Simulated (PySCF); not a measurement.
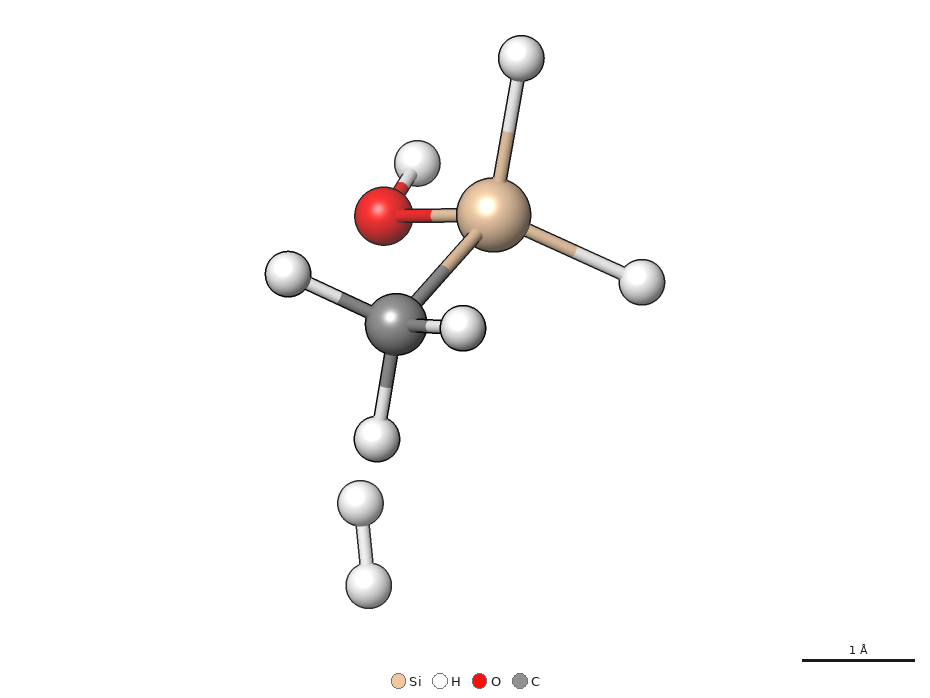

Source: calculation with PySCF.

A ball-and-stick model of a molecule. Every bond is drawn as one stick, whatever its order.

Describe the molecule.

Formula CH8OSi. Judged by distances it falls into 2 fragments: CH6OSi, H2. This geometry has C1 symmetry. Coordination: 1 Si tetrahedral; 1 O bent; 1 C tetrahedral.

Run time: the PBE0-D4/def2-TZVP run behind this (11 atoms in its input) needed 3.6 min on 4 threads of AMD EPYC 9R45. The host was shared with other jobs.
